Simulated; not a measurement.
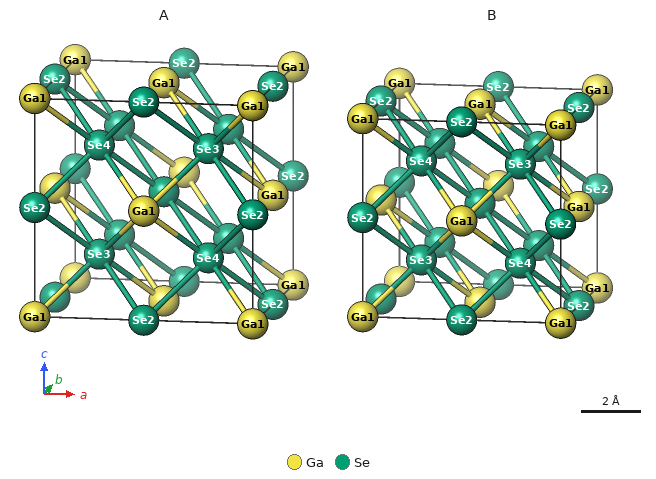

Two geometries of crystalline GaSe3 (built on the BiF3 (D0_3)_225 type) (coarse preliminary run), drawn at one scale. One is the start of a relaxation, the other its converged end. The picture is a ball-and-stick view of the conventional cell (4 times the calculation's cell), seen slightly off an axis. Lengths and directions refer to the drawn axes.

These are results of an electronic-structure code, DFT PBE, scalar-relativistic, plane waves, PAW, not measurements. (plane-wave cutoff 420 eV; k-point mesh 4 × 4 × 4; occupations gaussian; smearing width 0.1 eV; no spin polarisation; cell and atoms relaxed; force threshold 0.04 eV/Å; at most 70 steps)

Q: Which one is relaxed?

A: Structure B is the relaxed one. Case: BiF3 (D0_3) type (Fm-3m, No. 225). The atoms keep their places relative to the cell (all moves are under 0.005 Å). The volume changes by −25.2 %, with a = b = c 7.597 → 6.896 Å (−9.2 %). Some distances before and after: Ga1–Se3 3.290 → 2.986 Å, Se2–Se3 3.290 → 2.986 Å. The space group stays Fm-3m (No. 225). Over 3 accepted moves (4 points after the start) the energy falls by 255 meV per atom. All forces vanish by symmetry, so only the cell relaxes. Pressure: −8.59 GPa at the start and −0.26 GPa at the end. The SCF was repeated once at an unchanged geometry on a basis and grid sized afresh for the cell, which shifted the energy by 0.6 meV per atom at most.

Timing: the PBE cell relaxation behind this (4 atoms in its input) took 20 s of wall time on one thread of Arm Neoverse N1, with a peak memory of 0.36 GiB. The command was `dft run input.yaml --threads 1 --pin off --max-ram 2560MiB --backend cpu --events-out ev --progress --plain --runs-dir out`. The host was shared, so the time is rough. The program was a development build.
